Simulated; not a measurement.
GeH/GeH/GeH (chair multilayer), computed twice by G0W0.

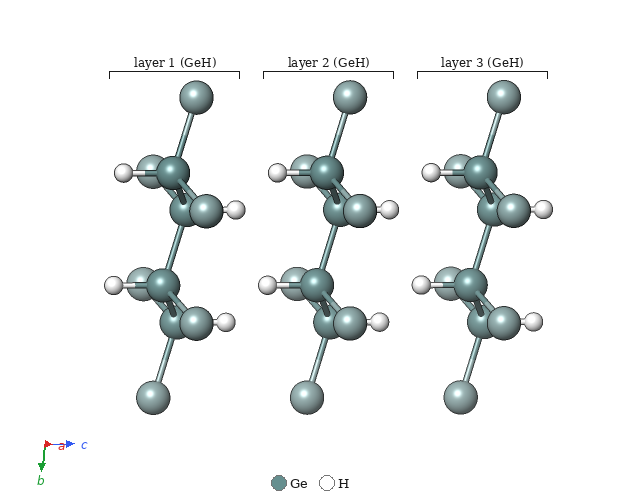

The structure (germanium teal, hydrogen white). 1×2×1 cells are drawn. Some periodic images of atoms are drawn too.

The cell holds 12 atoms: 6 Ge and 6 H. Cell: a = 4.048 Å, b = 4.048 Å, c = 50.200 Å, α = 90.0°, β = 90.0°, γ = 120.0°. Regions: layer 1 (GeH), 4 atoms (2 Ge and 2 H); layer 2 (GeH), 4 atoms (2 Ge and 2 H); layer 3 (GeH), 4 atoms (2 Ge and 2 H). Vacuum lies along c.

```xyz
12
Lattice="4.0482 0.0000 0.0000 -2.0241 3.5059 0.0000 0.0000 0.0000 50.2000" Properties=species:S:1:pos:R:3
Ge    0.0000    2.3373   20.6438
Ge    2.0241    1.1686   19.9096
H     0.0000    2.3373   22.1903
H     2.0241    1.1686   18.3593
Ge    0.0000    2.3373   25.4644
Ge    2.0241    1.1686   24.7356
H     0.0000    2.3373   27.0112
H     2.0241    1.1686   23.1888
Ge    0.0000    2.3373   30.2904
Ge    2.0241    1.1686   29.5562
H     0.0000    2.3373   31.8407
H     2.0241    1.1686   28.0097
```

The structure was relaxed with PBE-D3(BJ). The runs that relaxed it are not among those shown.

The first (start PBE, 3×3×1 mesh, 571 empty bands, screening to 50 eV, PAW set soft_1 files; 4 threads of AMD EPYC 9R45, shared host) gave, on its mesh: starting gap 0.88 eV, G0W0 gap 1.52 eV, mean of 1 + 4πα/V (set by the cell height) 15.73, 35 s.

The second changes empty bands from 571 to 239 and screening cutoff (eV) from 50.0 to 28. What does it give?

It gave: starting gap 0.88 eV, G0W0 gap 1.38 eV, mean of 1 + 4πα/V (set by the cell height) 17.19, 12 s. The G0W0 gap moves by −0.13 eV, +0.00 eV from the start and −0.13 eV from the correction. Σc changes by +0.32 eV at the valence top and +0.19 eV at the conduction bottom, and Σx − Vxc between them by +0.00 eV.

Limits: not at the basis limit; coarse mesh for a sheet; no spin-orbit coupling.

[Paths, hosts, dates, memory and timing lines, banners, echoed tables and standing remarks are left out of the program output.]

[Logs are printed without paths, hosts, clocks, repeated set-up lines and the standing remarks that a program may print on its own settings, such as how far it seeks lower states.]

[Runs of the session that timed out or met a known fault of the program may be left out.]

[Cells called generated may have been cut or substituted from an entry of the Crystallography Open Database or the Materials Project.]

[Hosts, paths, dates, database ids (printed as entryN), source tags and the programs' standing remarks are cut or masked in the printed files.]
